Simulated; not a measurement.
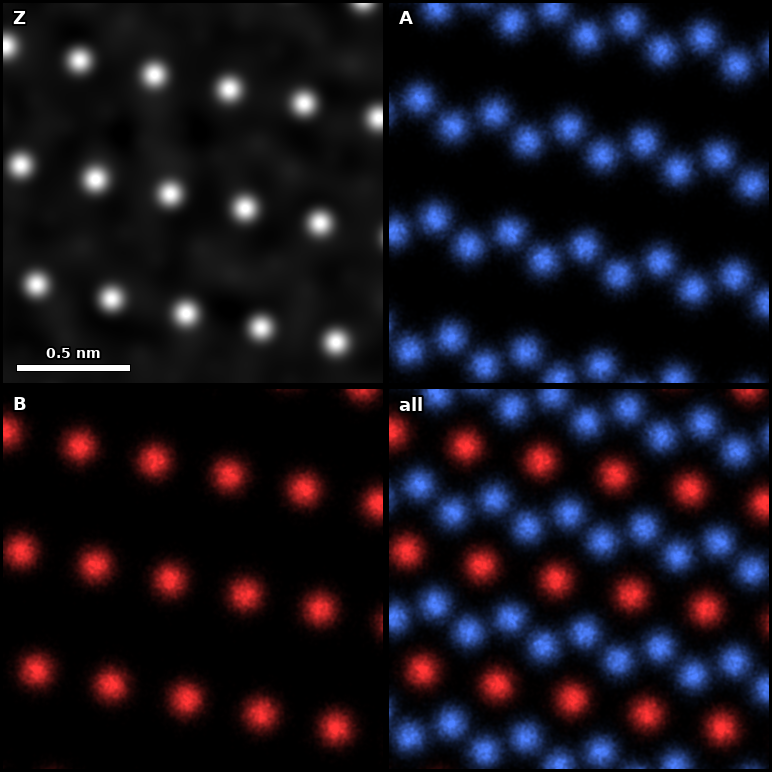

CmSi2 (I4/mmm, No. 139) along [100]. Panel Z: The image is simulated as a sum over atoms of Z^1.8, blurred by a 0.88 Å probe (no channelling). The speckle of an amorphous layer was added. The other panels are simulated element maps (the number of atoms of one element along the beam, blurred by 1.1 Å, with counting noise; each on its own scale, no channelling); the last overlays them. Structure used: the end point of a relaxation at fixed volume with DFT PBE, scalar-relativistic, plane waves, PAW; the starting structure was generated, so it need not be a known form of this composition.

```cif
data_structure
_symmetry_space_group_name_H-M 'I4/mmm'
_symmetry_Int_Tables_number 139
_cell_length_a 3.3863
_cell_length_b 3.3863
_cell_length_c 10.1476
_cell_angle_alpha 90.000
_cell_angle_beta 90.000
_cell_angle_gamma 90.000
_cell_volume 116.36
loop_
_atom_site_label
_atom_site_type_symbol
_atom_site_symmetry_multiplicity
_atom_site_Wyckoff_symbol
_atom_site_fract_x
_atom_site_fract_y
_atom_site_fract_z
_atom_site_occupancy
Cm1 Cm 2 a 0.00000 0.00000 0.00000 1
Si1 Si 4 e 0.00000 0.00000 0.29572 1
```

Q: Which element does each lettered map show?

A: Si, B: Cm. The projected cell (3.39 × 5.35 Å, 108°) holds 3 columns: 2 of Si and 1 of Cm. No column is shared by two of the mapped elements.

The PBE fixed-volume relaxation behind this (3 atoms in its input) took 60 s of wall time on 2 threads (processor not recorded). The program was a development build.
